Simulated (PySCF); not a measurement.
## Run report: CH$_{5}$BO$_{4}$Si, EPR calculation

The run: EPR calculation of CH$_{5}$BO$_{4}$Si, multiplicity 3. Method and program: UKS B3LYP, IGLO-III on B C O Si, pcH-1 on H, non-relativistic, mean-field spin-orbit, GIAO (PySCF 2.14.0).

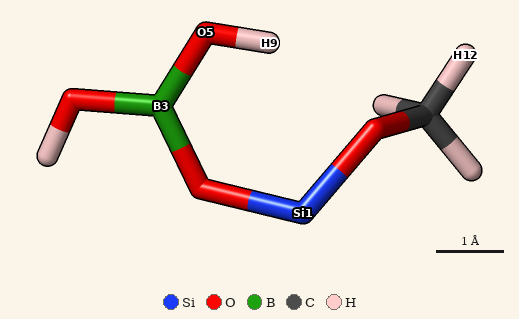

The input geometry (stick view, seen at a tilt; atoms are numbered from 1 in the order of the input).

### Input
```
{"job": {"kind": "epr"}, "charge": 0, "multiplicity": 3}
Si     1.531607    -0.252577     0.395924
O      0.467571     0.387255     1.518768
B     -0.489170     1.363598     1.242041
O     -1.125512     1.954643     2.284481
O     -0.822405     1.729655    -0.019493
O      0.850606    -0.431426    -1.133716
C      0.180065    -1.594963    -1.580471
H     -0.784400     1.630328     3.122974
H     -0.365665     1.213732    -0.697696
H     -0.690459    -1.829269    -0.945031
H      0.853595    -2.466757    -1.593013
H     -0.167558    -1.408563    -2.607173
```

The first line tells a small driver script what to run in PySCF; the rest is the geometry in Å.

Run as:
```bash
OMP_NUM_THREADS=1 python <driver script> task.json out
```

### Log
```
UKS, coarse grid
  cycle   1  E = -656.34431455  |g| = 9.63e-01
  cycle   2  E = -655.53400009  |g| = 1.72e+00
  cycle   3  E = -656.65379378  |g| = 1.59e-01
  cycle   4  E = -656.66092629  |g| = 1.15e-01
  cycle   5  E = -656.66535431  |g| = 2.88e-02
  cycle   6  E = -656.66568117  |g| = 8.64e-03
  cycle   7  E = -656.66570598  |g| = 4.57e-03
  cycle   8  E = -656.66571419  |g| = 1.41e-03
  cycle   9  E = -656.66571623  |g| = 4.89e-04
UKS, final grid
  cycle   1  E = -656.66569828  |g| = 6.42e-04
  cycle   2  E = -656.66569795  |g| = 1.19e-03
  cycle   3  E = -656.66569847  |g| = 1.28e-04
  cycle   4  E = -656.66569847  |g| = 5.02e-05
  cycle   5  E = -656.66569848  |g| = 3.13e-05
  cycle   6  E = -656.66569848  |g| = 7.72e-06
E = -656.66569848 Eh   <S^2> = 2.0022 (exact 2.0000)
g shifts (ppm)      1          2          3
  rmc          -181       -181       -181
  gc             49         24         57
  oz_so       -2692      -1759         46
  total       -2824      -1916        -77
hyperfine (MHz)  atom isotope    a_iso     a_fc   dipolar eigenvalues
    0  29Si    -823.61    -825.12    -81.43      6.82     74.61
    1   17O     -43.27     -43.23    -13.67      0.78     12.89
    2   11B       6.18       6.18     -1.64     -0.96      2.61
    3   17O      -0.21      -0.22     -1.54      0.43      1.11
    4   17O       0.31       0.31     -1.06      0.36      0.70
    5   17O     -41.59     -41.53    -23.71      9.10     14.61
    6   13C      24.45      24.45     -1.82     -1.71      3.53
    7    1H      -0.02      -0.02     -1.49     -0.67      2.16
    8    1H      -0.28      -0.28     -2.81     -1.64      4.45
    9    1H       0.02       0.01     -2.75     -1.30      4.05
   10    1H       2.35       2.34     -3.10     -1.54      4.64
   11    1H       6.00       6.00     -2.15     -1.23      3.38
zero-field splitting (cm-1)  D = 0.1297  E = 0.0243  (spin-spin -0.2288, spin-orbit -0.1962)
```

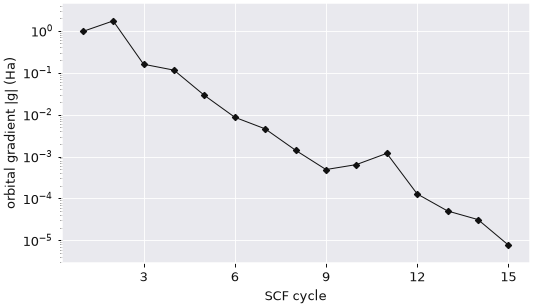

Convergence of the self-consistent field: orbital gradient |g| against the SCF cycle. All cycles printed in the log are drawn one after another.

### Results in brief

```csv
quantity,value
outcome,converged
total energy,−656.665698 hartree
⟨S²⟩,2.002
isotropic g,2.0007
hardware,"1 CPU thread, shared host"
wall time,2.2 min
peak memory,1 GiB
```

Hardware used: one thread of Arm Neoverse V1. The machine was shared with other jobs.
